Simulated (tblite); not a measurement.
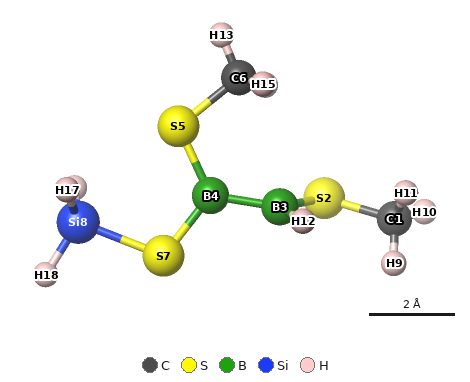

Figure 1. The structure as given in the input (ball-and-stick view, seen at a tilt; atoms are numbered from 1 in the order of the input).

**Run report: C₂H₁₀B₂S₃Si, frequency calculation**

The run: frequency calculation of C₂H₁₀B₂S₃Si, SMILES CSBB(SC)S[SiH3]. Method and program: GFN2-xTB harmonic vibrations, gas phase (tblite 0.8.0).

It belongs to a series of runs on one base structure; here: H on B replaced by SSiH3.

### The input
```
{"job": {"kind": "ir", "xc": "GFN2-xTB", "basis": "xTB"}, "charge": 0, "multiplicity": 1}
C      3.733587    -0.495432    -0.529829
S      2.048581    -0.507621    -1.246782
B      0.992698    -0.345157     0.158858
B     -0.656934    -0.365947     0.023590
S     -1.639041     1.043292    -0.510991
C     -0.397388     2.319855    -0.920155
S     -1.548102    -1.863276     0.481977
Si    -3.643592    -1.474967     0.115466
H      3.857170    -1.370725     0.099336
H      4.434755    -0.527446    -1.357292
H      3.875028     0.412037     0.047190
H      1.544113    -0.225134     1.190286
H     -0.944068     3.177928    -1.296749
H      0.275474     1.937840    -1.681204
H      0.152624     2.589906    -0.024007
H     -3.806562    -1.173612    -1.299224
H     -4.062193    -0.374568     0.971836
H     -4.224909    -2.750655     0.501277
```

The first line tells a small driver script what to run in tblite; the rest is the geometry in Å.

Run on 1 CPU thread, shared host.

Launched with:
```bash
OMP_NUM_THREADS=1 python <driver script> task.json out
```

### What the program printed
```
mode    cm-1     km/mol
  1      35.9      3.49
  2      42.2      3.12
  3      51.7      1.91
  4      80.0      1.63
  5      88.9      0.33
  6      97.9      4.34
  7     112.8      0.98
  8     114.8      1.13
  9     137.9      0.10
 10     164.8      0.40
 11     212.6      0.35
 12     242.5      1.91
 13     288.4      1.28
 14     378.3     13.94
 15     485.6     54.30
 16     534.0     55.15
 17     555.9     27.41
 18     567.5     29.67
 19     653.5     78.02
 20     713.3     30.36
 21     719.6     17.91
 22     748.1    129.80
 23     749.0    368.42
 24     758.6    209.27
 25     791.4     11.26
 26     810.9    141.00
 27     936.7     13.59
 28     937.6     19.20
 29     940.4      4.32
 30     956.3      1.24
 31     972.2      2.75
 32    1043.2     39.20
 33    1313.4      4.42
 34    1316.4      1.40
 35    1446.9      3.99
 36    1448.9      7.77
 37    1452.6      7.99
 38    1454.8      8.61
 39    2326.5    251.94
 40    2330.9    119.37
 41    2350.0    204.67
 42    2589.4     76.92
 43    3034.4      3.24
 44    3042.4      2.72
 45    3043.8      6.86
 46    3052.0      6.51
 47    3060.1      3.46
 48    3060.9      3.06
```

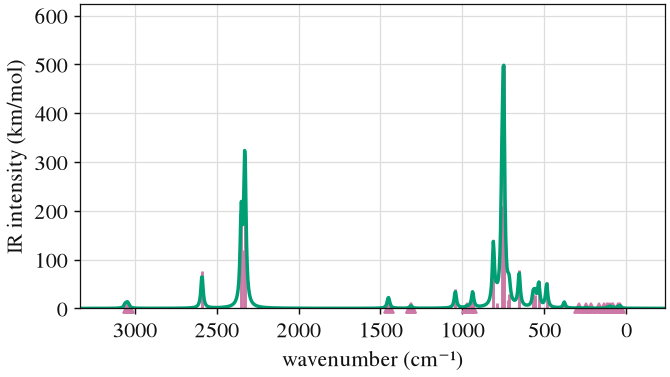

Figure 2. Harmonic infrared spectrum, unscaled: sticks (degenerate modes added up, dark ones marked on the axis) with a Lorentzian envelope of 16 cm⁻¹ full width, scaled to the tallest stick. 48 modes from 36 to 3061 cm⁻¹, none imaginary. The strongest line is at 749 cm⁻¹ (498 km/mol).

### Summary

- outcome: converged
- total energy: −636.2387 eV
- zero-point energy: 74.6890 kcal/mol
- wall time: 1.8 s
- peak memory: 0.18 GiB

Hardware used: one thread of Arm Neoverse N1. The machine was shared with other jobs.
